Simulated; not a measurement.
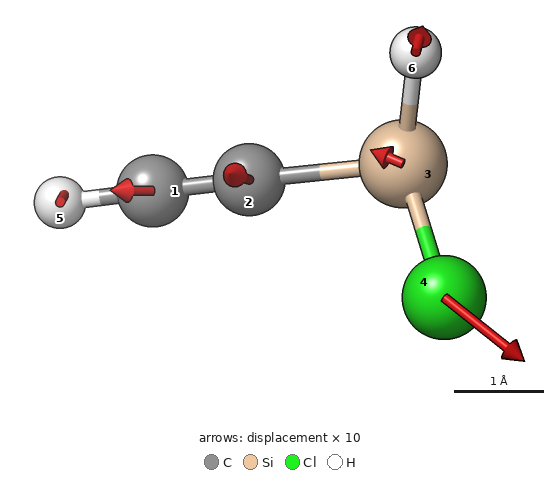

A relaxation of C2H2ClSi (multiplicity 2) (coarse preliminary run). The starting structure is drawn; red arrows show the displacements, 10 times their true length. The two geometries are superimposed by the best rigid fit.

Style: ball-and-stick. Shown at a tilt.

The start comes from a force field.

All numbers below come from an electronic-structure code, UKS PBE-D4/def2-SVP. (force threshold 0.03 eV/Å; at most 200 steps)

### Describe the change and its energy.

The energy falls by 7.54 kcal/mol in 5 geometry steps. The largest force component goes from 4.9 to 0.015 eV/Å. Cl4 moves most after the best rigid fit: 0.12 Å. By element the largest moves are Cl 0.12 Å, H 0.10 Å, C 0.09 Å, Si 0.04 Å. Some distances before and after: Si3–Cl4 1.951 → 2.084 Å, C1–C2 1.186 → 1.233 Å, C2–Si3 1.863 → 1.818 Å, C1–H5 1.099 → 1.083 Å. Bond angles that change, for instance: C2–C1–H5 173.4° → 179.0°, C1–C2–Si3 177.7° → 173.1°.

The run behind this (6 atoms in its input) took 18 s on 2 threads (processor not recorded). The program was a development build.
